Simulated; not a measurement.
**BIr: one candidate of a structure search**

Where does this trial cell of BIr go when cell and atoms are let free?

Program: an electronic-structure code. Level of theory: DFT PBE, scalar-relativistic, plane waves, PAW. These are calculated values, not measurements.

## Step 1: The system as given

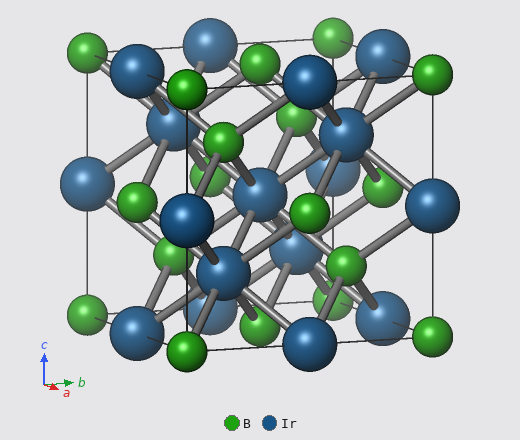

The starting structure, seen slightly off an axis (boron green, iridium blue). Atoms on the faces are drawn again on the opposite ones. The cell drawn here is the conventional one.

Structure file:

```cif
data_structure
_symmetry_space_group_name_H-M 'Fd-3m:1'
_symmetry_Int_Tables_number 227
_cell_length_a 5.6402
_cell_length_b 5.6402
_cell_length_c 5.6402
_cell_angle_alpha 90.000
_cell_angle_beta 90.000
_cell_angle_gamma 90.000
_cell_volume 179.43
loop_
_atom_site_label
_atom_site_type_symbol
_atom_site_symmetry_multiplicity
_atom_site_Wyckoff_symbol
_atom_site_fract_x
_atom_site_fract_y
_atom_site_fract_z
_atom_site_occupancy
B1 B 8 b 0.00000 0.00000 0.50000 1
Ir1 Ir 8 a 0.50000 0.00000 0.50000 1
```

The cell is invented: random cell by space group and Wyckoff sites (Fd-3m, No. 227). Its size is a rough estimate.

## Step 2: A first look at the guess

The input, input.yaml:

```yaml
crystal:
  lattice:
    - [0.0, 2.82011947, 2.82011947]
    - [2.82011947, 0.0, 2.82011947]
    - [2.82011947, 2.82011947, 0.0]
  atoms:
    - { symbol: B, position: [0.0, 0.0, 0.0] }
    - { symbol: B, position: [0.25, 0.25, 0.25] }
    - { symbol: Ir, position: [0.5, 0.5, 0.5] }
    - { symbol: Ir, position: [0.75, 0.75, 0.75] }
basis:
  ecutwfc: 420
kpoints:
  mp_grid: { grid: [6, 6, 6] }
hamiltonian:
  xc: pbe
scf:
  occupations: { method: gaussian, width: 0.1 }
  lower_state_search: "off"
output:
  forces: true
  stress: true
  eigenvalues: true
```

The run is started by

```
dft run input.yaml --threads 1 --pin off --max-ram 2560MiB --backend cpu --events-out ev --progress --plain --runs-dir out
```

The log of the run (excerpt; [...] marks lines left out):

```text
[...]
SCF converged after 6 iterations
Free energy (F): -24177.273421 eV
[...]
E sigma→0 (E₀):  -24177.259123 eV
Entropy (-TS):   -0.028596 eV (-7.149 meV/atom)
Fermi energy:    19.748664 eV
[...]
--- Forces (eV/Å), atoms counted from 1 ---
  atom   1  B     -0.00000000    -0.00000000     0.00000000
  atom   2  B     -0.00000000     0.00000000    -0.00000000
  atom   3  Ir    -0.00000000    -0.00000000    -0.00000000
  atom   4  Ir    -0.00000000     0.00000000     0.00000000
[...]
--- Stress (GPa, compression-positive) ---
       14.703217       0.000000      -0.000000
        0.000000      14.703217      -0.000000
        0.000000       0.000000      14.703217
  P = ⅓ Tr σ = 14.7032 GPa (147.032 kbar)
--- Band table (eV; the first three rows and the last of 16) ---
  k-point 0: bands = ["-73.0556", "-72.8778", "-30.2302", "-30.2302", "-30.2302", "-29.6207", "-29.6207", "-29.6207", "6.7550", "13.7404", "13.7404", "13.7404", "14.0422", "14.0422", "15.6480", "15.6480", "15.6480", "18.9645", "20.1679", "20.1679", "20.8462", "20.8462", "20.8462", "22.5640"]
[...]
```

It took 1.1 s on 1 thread of Arm Neoverse V1, shared host; peak memory 0.28 GiB.

From the probe: pressure 14.7 GPa, largest force 0.00 eV/Å, gap on this mesh none (metal). A cheap, loose relaxation comes first.

## Step 3: Coarse relaxation

Edit input.yaml of step 2 so:

```diff
@@ -23 +23,6 @@
   eigenvalues: true
+relax:
+  adjacent_minimum: "off"
+  f_tol: 0.04
+  max_steps: 70
+  cell: { stress_tol: 0.4 }
```

The run is started by

```
dft run input.yaml --threads 1 --pin off --max-ram 2560MiB --backend cpu --events-out ev --progress --plain --runs-dir out
```

The log of the run:

```text
Warning: RAYON_NUM_THREADS=1 ignored (pool sized by the plan → 1); use --threads N
Engine: dft, aarch64-unknown-linux-gnu
Pseudopotentials: kind: paw
Pseudopotential: B, paw, valence charge 3, recommended cutoff 420 eV (normal), B.paw
Pseudopotential: Ir, paw, valence charge 17, recommended cutoff 420 eV (normal), Ir.paw
Functional definition: PBE
  parameter kappa = 0.804
  parameter beta = 0.06672455060314922
  exchange = pbe_x(kappa = kappa, mu = beta*pi^2/3)
  correlation = pbe_c(beta = beta)
Crystal: 4 atoms, lattice volume = 44.857 Å³
Basis set: ecut = 420 eV, 893 PW (Γ), exchange–correlation on 54×54×54 points (8 copies of the dense FFT grid, shifted against one another)
Bands: 24, of which v1, the nominal top of the filled ones, is band 20 counted from 1 (19 counted from 0)
Symmetry: 48 space group operations
Space group: Fd-3m (ITA 227), of the structure as read, at distance tolerance 3.6e-5 Å
k-points: 16 of 216
Non-local potential: B, projectors of the file, l = 0: 2, l = 1: 2, l = 2: 1
Non-local potential: Ir, projectors of the file, l = 0: 3, l = 1: 2, l = 2: 2, l = 3: 1
PAW form: soft (Blöchl's): semilocal exchange-correlation on the pseudo side does not see the compensation charge
PAW one-centre angular grid: B, 110 points (default); XC on 64 Gauss nodes
PAW one-centre angular grid: Ir, 590 points (default); XC on 64 Gauss nodes
Initial density: superposition of atomic densities (neutral atoms: chi_scale 0, normalization atom), corrected by the library's trained network
Initial wavefunctions: pseudopotential atomic-orbital guess
Functional: x = pbe(κ = 0.804, μ = 0.2195149727645171), c = pbe(β = 0.06672455060314922)
SCF iter   1: F=—  HF=-24177.277401 eV  |F-HF|=—  |Δ(HF+E_count)|=         —  Δρ=8.02e-3  dr2=2.52e-2  ethr=1.77e-3  ⟨swp⟩=5.0  Hψ=1430  notcnv=0
preconditioner: auto → Kerker (q_TF=auto, 2.677 Å⁻¹)  [metal: Δε(μ)=0.033 eV  Ē_g=6.752 eV  σ=0.100 eV  W_gap=0.18  n_scr=14 (ndim 8)  ℏωp=27.2 eV  f_vac=0.000  D(μ)=5.73/eV (n_scr^D=64)]
SCF iter   2: F=—  HF=-24177.274863 eV  |F-HF|=—  |Δ(HF+E_count)|=   2.54e-3  Δρ=4.35e-3  dr2=7.40e-3  ethr=6.30e-5  ⟨swp⟩=1.1  Hψ=513  notcnv=0
SCF iter   3: F=—  HF=-24177.273446 eV  |F-HF|=—  |Δ(HF+E_count)|=   1.42e-3  Δρ=4.67e-4  dr2=8.47e-5  ethr=1.85e-5  ⟨swp⟩=2.2  Hψ=510  notcnv=0
SCF iter   4: F=—  HF=-24177.273421 eV  |F-HF|=—  |Δ(HF+E_count)|=   2.53e-5  Δρ=6.67e-5  dr2=6.96e-7  ethr=2.12e-7  ⟨swp⟩=2.0  Hψ=575  notcnv=0
iter 5 did not close the SCF: its close was put off for the readings that it lacked (scf_convergence_deferred on its scf_iter line)
SCF iter   5: F=-24177.273421 eV  HF=-24177.273421 eV  |F-HF|=1.81e-9  |Δ(HF+E_count)|=   1.84e-7  Δρ=1.54e-5  dr2=5.35e-8  ethr=1.74e-9  ⟨swp⟩=2.0  Hψ=624  notcnv=0
SCF iter   6: F=-24177.273421 eV  HF=-24177.273421 eV  |F-HF|=8.29e-10  |Δ(HF+E_count)|=   1.00e-8  Δρ=3.56e-6  dr2=3.60e-9  ethr=1.34e-10  ⟨swp⟩=2.0  Hψ=1152  notcnv=0
SCF 1 converged in 6 iterations: F = -24177.273421 eV  dr2 = 3.60e-9
relax step   1: F+E_penalty+E_count = -24177.27342119 eV  Δ(F+E_penalty+E_count) = +0.000e0 eV  max|allowed force component| = 6.476e-17 eV/Å  Δτ_max = 0.0000 Å  P = +14.703 GPa  Ω = 44.857 Å³  (6 SCF iters, dr2 threshold 1.00e-7 eV, accepted)
Crystal: 4 atoms, lattice volume = 48.942 Å³
Basis set: ecut = 420 eV, 941 PW (Γ), exchange–correlation on 54×54×54 points (8 copies of the dense FFT grid, shifted against one another)
Initial density: handed on by an earlier stage of this run
Initial wavefunctions: those handed on with the density
iter 1 solved again at ethr=1.28e-4 eV; its pass at ethr=3.10e-3 eV (dr2=5.11e-2 eV) is discarded
SCF iter   1: F=—  HF=-24177.337434 eV  |F-HF|=—  |Δ(HF+E_count)|=         —  Δρ=7.58e-3  dr2=5.19e-2  ethr=1.28e-4  ⟨swp⟩=1.0  Hψ=1879  notcnv=0
preconditioner: auto → Kerker (q_TF=auto, 2.638 Å⁻¹)  [metal: Δε(μ)=0.041 eV  Ē_g=6.175 eV  σ=0.100 eV  W_gap=0.22  n_scr=14 (ndim 8)  ℏωp=26.0 eV  f_vac=0.000  D(μ)=5.33/eV (n_scr^D=64)]
SCF iter   2: F=—  HF=-24177.330363 eV  |F-HF|=—  |Δ(HF+E_count)|=   7.07e-3  Δρ=3.60e-3  dr2=1.16e-2  ethr=1.28e-4  ⟨swp⟩=1.0  Hψ=384  notcnv=0
SCF iter   3: F=—  HF=-24177.328463 eV  |F-HF|=—  |Δ(HF+E_count)|=   1.90e-3  Δρ=4.10e-4  dr2=5.30e-5  ethr=2.91e-5  ⟨swp⟩=2.0  Hψ=489  notcnv=0
SCF iter   4: F=—  HF=-24177.328467 eV  |F-HF|=—  |Δ(HF+E_count)|=   3.83e-6  Δρ=9.96e-5  dr2=8.74e-6  ethr=1.33e-7  ⟨swp⟩=2.0  Hψ=672  notcnv=0
iter 5 did not close the SCF: its close was put off for the readings that it lacked (scf_convergence_deferred on its scf_iter line)
SCF iter   5: F=-24177.328466 eV  HF=-24177.328466 eV  |F-HF|=2.79e-7  |Δ(HF+E_count)|=   1.05e-6  Δρ=2.32e-5  dr2=3.46e-7  ethr=2.19e-8  ⟨swp⟩=2.1  Hψ=502  notcnv=0
SCF iter   6: F=-24177.328466 eV  HF=-24177.328466 eV  |F-HF|=5.87e-9  |Δ(HF+E_count)|=   4.63e-8  Δρ=4.02e-6  dr2=8.51e-9  ethr=8.65e-10  ⟨swp⟩=2.0  Hψ=1225  notcnv=0
SCF 2 converged in 6 iterations: F = -24177.328466 eV  dr2 = 8.51e-9
relax step   2: F+E_penalty+E_count = -24177.32846603 eV  Δ(F+E_penalty+E_count) = -5.504e-2 eV  max|allowed force component| = 5.991e-16 eV/Å  Δτ_max = 0.0000 Å  P = -8.223 GPa  Ω = 48.942 Å³  energy of the carried Pulay correction = -3.191e-3 eV  (6 SCF iters, dr2 threshold 4.00e-7 eV, accepted)
Crystal: 4 atoms, lattice volume = 47.394 Å³
iter 1 solved again at ethr=1.57e-5 eV; its pass at ethr=3.10e-3 eV (dr2=6.28e-3 eV) is discarded
SCF iter   1: F=—  HF=-24177.375608 eV  |F-HF|=—  |Δ(HF+E_count)|=         —  Δρ=2.50e-3  dr2=5.21e-3  ethr=1.57e-5  ⟨swp⟩=1.0  Hψ=1867  notcnv=0
preconditioner: auto → Kerker (q_TF=auto, 2.652 Å⁻¹)  [metal: Δε(μ)=0.018 eV  Ē_g=6.358 eV  σ=0.100 eV  W_gap=0.10  n_scr=14 (ndim 8)  ℏωp=26.4 eV  f_vac=0.000  D(μ)=6.10/eV (n_scr^D=88)]
SCF iter   2: F=—  HF=-24177.374893 eV  |F-HF|=—  |Δ(HF+E_count)|=   7.15e-4  Δρ=1.19e-3  dr2=1.17e-3  ethr=1.30e-5  ⟨swp⟩=1.1  Hψ=386  notcnv=0
SCF iter   3: F=—  HF=-24177.374694 eV  |F-HF|=—  |Δ(HF+E_count)|=   1.98e-4  Δρ=1.33e-4  dr2=7.01e-6  ethr=2.92e-6  ⟨swp⟩=2.0  Hψ=485  notcnv=0
SCF iter   4: F=—  HF=-24177.374704 eV  |F-HF|=—  |Δ(HF+E_count)|=   9.06e-6  Δρ=1.94e-5  dr2=1.96e-7  ethr=1.75e-8  ⟨swp⟩=2.4  Hψ=646  notcnv=0
iter 5 did not close the SCF: its close was put off for the readings that it lacked (scf_convergence_deferred on its scf_iter line)
SCF iter   5: F=-24177.374704 eV  HF=-24177.374704 eV  |F-HF|=1.53e-9  |Δ(HF+E_count)|=   1.32e-9  Δρ=3.59e-6  dr2=4.12e-9  ethr=4.90e-10  ⟨swp⟩=2.5  Hψ=610  notcnv=0
SCF iter   6: F=-24177.374704 eV  HF=-24177.374704 eV  |F-HF|=0.00e0  |Δ(HF+E_count)|=  4.51e-10  Δρ=5.79e-7  dr2=8.93e-11  ethr=1.03e-11  ⟨swp⟩=1.0  Hψ=1196  notcnv=0
SCF 3 converged in 6 iterations: F = -24177.374704 eV  dr2 = 8.93e-11
relax step   3: F+E_penalty+E_count = -24177.37470353 eV  Δ(F+E_penalty+E_count) = -4.624e-2 eV  max|allowed force component| = 5.343e-16 eV/Å  Δτ_max = 0.0000 Å  P = -0.860 GPa  Ω = 47.394 Å³  energy of the carried Pulay correction = -2.015e-3 eV  (6 SCF iters, dr2 threshold 4.00e-7 eV, accepted)
Crystal: 4 atoms, lattice volume = 47.233 Å³
iter 1 solved again at ethr=1.66e-7 eV; its pass at ethr=3.10e-3 eV (dr2=6.63e-5 eV) is discarded
SCF iter   1: F=—  HF=-24177.375273 eV  |F-HF|=—  |Δ(HF+E_count)|=         —  Δρ=2.90e-4  dr2=7.13e-5  ethr=1.66e-7  ⟨swp⟩=2.0  Hψ=1841  notcnv=0
preconditioner: auto → Kerker (q_TF=auto, 2.654 Å⁻¹)  [metal: Δε(μ)=0.016 eV  Ē_g=6.389 eV  σ=0.100 eV  W_gap=0.09  n_scr=14 (ndim 8)  ℏωp=26.5 eV  f_vac=0.000  D(μ)=6.00/eV (n_scr^D=88)]
SCF iter   2: F=—  HF=-24177.375269 eV  |F-HF|=—  |Δ(HF+E_count)|=   4.45e-6  Δρ=1.37e-4  dr2=1.57e-5  ethr=1.66e-7  ⟨swp⟩=1.1  Hψ=386  notcnv=0
iter 3 did not close the SCF: its close was put off for the readings that it lacked (scf_convergence_deferred on its scf_iter line)
SCF iter   3: F=-24177.375266 eV  HF=-24177.375266 eV  |F-HF|=1.21e-7  |Δ(HF+E_count)|=   2.86e-6  Δρ=1.66e-5  dr2=1.78e-7  ethr=3.92e-8  ⟨swp⟩=2.1  Hψ=479  notcnv=0
iter 4 did not close the SCF: its close was put off for the readings that it lacked (scf_convergence_deferred on its scf_iter line)
SCF iter   4: F=-24177.375266 eV  HF=-24177.375266 eV  |F-HF|=3.82e-10  |Δ(HF+E_count)|=   5.12e-8  Δρ=2.44e-6  dr2=1.86e-9  ethr=4.45e-10  ⟨swp⟩=2.0  Hψ=515  notcnv=0
iter 5 did not close the SCF: its close was put off for the readings that it lacked (scf_convergence_deferred on its scf_iter line)
SCF iter   5: F=-24177.375266 eV  HF=-24177.375266 eV  |F-HF|=7.28e-12  |Δ(HF+E_count)|=  4.37e-11  Δρ=3.05e-7  dr2=2.21e-11  ethr=4.65e-12  ⟨swp⟩=2.0  Hψ=562  notcnv=0
SCF iter   6: F=-24177.375266 eV  HF=-24177.375266 eV  |F-HF|=3.64e-12  |Δ(HF+E_count)|=  1.09e-11  Δρ=6.12e-8  dr2=1.22e-12  ethr=1.00e-12  ⟨swp⟩=1.0  Hψ=832  notcnv=0
SCF 4 converged in 6 iterations: F = -24177.375266 eV  dr2 = 1.22e-12
relax step   4: F+E_penalty+E_count = -24177.37526596 eV  Δ(F+E_penalty+E_count) = -5.624e-4 eV  max|allowed force component| = 5.944e-16 eV/Å  Δτ_max = 0.0000 Å  P = -0.007 GPa  Ω = 47.233 Å³  energy of the carried Pulay correction = -1.890e-3 eV  (6 SCF iters, dr2 threshold 4.00e-7 eV, accepted)
Basis set: ecut = 420 eV, 941 PW (Γ), exchange–correlation on 60×60×60 points (8 copies of the dense FFT grid, shifted against one another)
Initial wavefunctions: pseudopotential atomic-orbital guess (no wavefunctions were taken with the density)
iter 1 solved again at ethr=5.74e-8 eV; its pass at ethr=3.10e-3 eV (dr2=2.30e-5 eV) is discarded
SCF iter   1: F=—  HF=-24177.377109 eV  |F-HF|=—  |Δ(HF+E_count)|=         —  Δρ=3.19e-4  dr2=2.34e-6  ethr=5.74e-8  ⟨swp⟩=3.0  Hψ=2455  notcnv=0
preconditioner: auto → Kerker (q_TF=auto, 2.654 Å⁻¹)  [metal: Δε(μ)=0.014 eV  Ē_g=6.390 eV  σ=0.100 eV  W_gap=0.08  n_scr=14 (ndim 8)  ℏωp=26.5 eV  f_vac=0.000  D(μ)=5.99/eV (n_scr^D=88)]
SCF iter   2: F=—  HF=-24177.377172 eV  |F-HF|=—  |Δ(HF+E_count)|=   6.36e-5  Δρ=1.63e-4  dr2=5.70e-7  ethr=5.86e-9  ⟨swp⟩=1.0  Hψ=384  notcnv=0
SCF iter   3: F=—  HF=-24177.377193 eV  |F-HF|=—  |Δ(HF+E_count)|=   2.08e-5  Δρ=6.50e-6  dr2=3.27e-9  ethr=1.43e-9  ⟨swp⟩=2.2  Hψ=687  notcnv=0
iter 4 did not close the SCF: its close was put off for the readings that it lacked (scf_convergence_deferred on its scf_iter line)
SCF iter   4: F=-24177.377193 eV  HF=-24177.377193 eV  |F-HF|=2.91e-11  |Δ(HF+E_count)|=   2.19e-8  Δρ=7.60e-7  dr2=1.40e-10  ethr=8.18e-12  ⟨swp⟩=2.0  Hψ=555  notcnv=0
iter 5 did not close the SCF: its close was put off for the readings that it lacked (scf_convergence_deferred on its scf_iter line)
SCF iter   5: F=-24177.377193 eV  HF=-24177.377193 eV  |F-HF|=1.09e-11  |Δ(HF+E_count)|=  2.91e-11  Δρ=8.49e-8  dr2=1.56e-12  ethr=1.00e-12  ⟨swp⟩=1.0  Hψ=384  notcnv=0
SCF iter   6: F=-24177.377193 eV  HF=-24177.377193 eV  |F-HF|=7.28e-12  |Δ(HF+E_count)|=  3.64e-12  Δρ=1.40e-8  dr2=4.64e-14  ethr=1.00e-12  ⟨swp⟩=1.0  Hψ=832  notcnv=0
SCF 5 converged in 6 iterations: F = -24177.377193 eV  dr2 = 4.64e-14
relax step   5: F+E_penalty+E_count = -24177.37719307 eV  Δ(F+E_penalty+E_count) = -1.927e-3 eV  max|allowed force component| = 5.343e-16 eV/Å  Δτ_max = 0.0000 Å  P = -0.007 GPa  Ω = 47.233 Å³  stress off target by 6.93e-3 GPa  SCF on the basis re-selected at this cell (its energy is not comparable with the rows above)  (6 SCF iters)
basis re-selected at this cell: Δ(F+E_penalty+E_count) = -1.927e-3 eV, ΔP = -0.000 GPa vs the last step (what re-selecting the basis moved, of the pressure what is left beyond the Pulay correction that the steps carried, after the strain that the cell walked since its last selection, with what the two solves' SCF thresholds leave and, on support functions, any second-order correction that the steps lacked; it is no measure of the basis error at this ecutwfc). The dense FFT grid was sized anew with the basis: this SCF ran on 30×30×30 points, the steps before it on 27×27×27, so part of this shift can come from that change (see relax.cell in the input reference). This SCF's stress stands 6.93e-3 GPa from its target on what of the cell is left free (relax.cell.stress_tol is 4.00e-1 GPa) and its largest allowed force component is 5.34e-16 eV/Å (relax.f_tol is 4.00e-2 eV/Å): within both
SCF converged after 6 iterations
Free energy (F): -24177.377193 eV
Harris-Foulkes:  -24177.377193 eV  (|F-HF|=7.28e-12)
Internal energy: -24177.347230 eV  (E = F + TS)
E sigma→0 (E₀):  -24177.362212 eV
Entropy (-TS):   -0.029963 eV (-7.491 meV/atom)
Fermi energy:    18.479274 eV
--- Per-component energies (eV) ---
  E_band       = -332.458217
  E_kinetic    = 1327.790381
  E_local      = -3238.969823  (includes V_loc(G=0)·N_el)
  E_nonlocal   = 173.538847
  E_hartree    = 1272.799706
  E_xc         = -595.589154
  E_vxc        = -670.526568  (∫ρ·V_xc dr)
  E_paw        = -18604.321383  (= ΣΔE_a)
  E_vpaw       = -469.890591  (= ΣTr[D̂ρ^β])
  E_aug_tail   = 0.000132  (compensation charges beyond the density's cutoff)
  E_ewald      = -4512.595936
  E_smearing   = -0.029963  (= −TS)
  E_closure    = 0.000000  (closes the sum)
  Σ components = -24177.377193   (vs F -24177.377193, Δ=0.00e0)
--- Forces (eV/Å), atoms counted from 1 ---
  atom   1  B      0.00000000     0.00000000     0.00000000
  atom   2  B     -0.00000000    -0.00000000    -0.00000000
  atom   3  Ir    -0.00000000    -0.00000000    -0.00000000
  atom   4  Ir     0.00000000     0.00000000     0.00000000
  max |Σ_I F_I| component: 7.40e-17 eV/Å
--- Stress (GPa, compression-positive) ---
       -0.006932       0.000000       0.000000
        0.000000      -0.006932       0.000000
        0.000000       0.000000      -0.006932
  P = ⅓ Tr σ = -0.0069 GPa (-0.069 kbar)
--- Band table (eV; the first three rows and the last of 16) ---
  k-point 0: bands = ["-74.1769", "-74.0342", "-31.2958", "-31.2958", "-31.2958", "-30.7762", "-30.7762", "-30.7762", "6.0140", "12.8642", "12.8642", "12.8642", "13.1948", "13.1948", "14.6601", "14.6601", "14.6601", "17.5379", "18.8464", "18.8464", "19.6298", "19.6298", "19.6298", "20.9737"]
  k-point 1: bands = ["-74.1699", "-74.0413", "-31.3097", "-31.3097", "-31.2908", "-30.7832", "-30.7618", "-30.7618", "6.4316", "12.3724", "12.3724", "12.6422", "13.5399", "13.8366", "13.8366", "14.6688", "14.6688", "17.8927", "18.7442", "18.7442", "19.9795", "19.9795", "20.4109", "21.6439"]
  k-point 2: bands = ["-74.1528", "-74.0584", "-31.3357", "-31.3357", "-31.2811", "-30.7971", "-30.7353", "-30.7353", "7.5763", "11.0645", "12.1455", "12.1455", "13.2643", "13.6208", "13.6208", "15.6900", "15.6900", "17.7636", "18.3294", "18.3294", "19.3176", "20.7739", "20.7739", "21.8401"]
  k-point 15: bands = ["-74.1057", "-74.1057", "-31.4013", "-31.4013", "-31.0404", "-31.0404", "-30.6701", "-30.6701", "9.5958", "9.5958", "12.4168", "12.4168", "13.4920", "13.4920", "14.4986", "14.4986", "16.5459", "16.5459", "17.5767", "17.5767", "17.7492", "17.7492", "22.2241", "22.2241"]
--- Relaxed structure (4 steps of the walk, 4 accepted, 1 SCFs on fresh bases) ---
  F+E_penalty+E_count = -24177.37719307 eV   max|allowed force component| = 5.343e-16 eV/Å   (the final SCF, on the basis selected at the relaxed cell)
  cell:  # Å, volume = 47.2326 Å³
    - [1.5286116041419427e-33, 2.869044097815126, 2.869044097815126]
    - [2.869044097815126, 7.260905204143561e-34, 2.869044097815126]
    - [2.869044097815126, 2.869044097815126, 9.044285358389672e-34]
  atoms:
    - { symbol: B, position: [2.831293016499551e-33, -1.422760309798753e-35, -2.444302212234286e-33] }
    - { symbol: B, position: [0.25000000000000006, 0.25000000000000006, 0.25000000000000006] }
    - { symbol: Ir, position: [0.5000000000000001, 0.5000000000000001, 0.5000000000000001] }
    - { symbol: Ir, position: [0.75, 0.75, 0.75] }
```

It took 5.9 s on 1 thread of Arm Neoverse V1, shared host; peak memory 0.31 GiB.

Step by step:

```csv
step,energy from step 1 (eV/cell),largest force component (eV/Å),pressure (GPa),volume (Å³)
1,0.0000,0.0000,14.70,44.86
2,-0.0550,0.0000,-8.22,48.94
3,-0.1013,0.0000,-0.86,47.39
4,-0.1018,0.0000,-0.01,47.23
5,-0.1038,0.0000,-0.01,47.23
```

Step 1 is the start. Step 5 repeats the geometry before it on a plane-wave basis chosen anew for that cell, so its energy need not be comparable with the rows above.

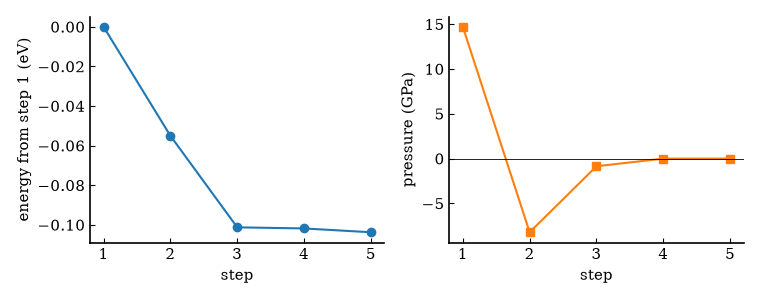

Energy and pressure along the relaxation.

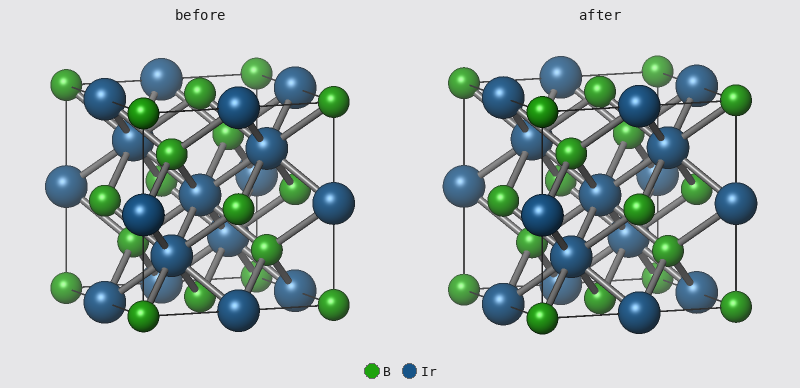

The structure before (left) and after (right) the relaxation, drawn at the same scale. The change is too small to see at this scale.

Lengths and angles in the start's conventional setting:

|  | before | after | change |
| --- | --- | --- | --- |
| a (Å) | 5.640 | 5.738 | +1.7 % |
| b (Å) | 5.640 | 5.738 | +1.7 % |
| c (Å) | 5.640 | 5.738 | +1.7 % |
| volume (Å³/atom) | 11.21 | 11.81 | +5.3 % |
| shortest distance (Å) | 2.442 | 2.485 | +1.7 % |
| space group (0.01 Å) | Fd-3m | Fd-3m | same |

The run keeps the 48 symmetry operations of the start, so it could not have lowered the symmetry.

[end of part 1 of 2]
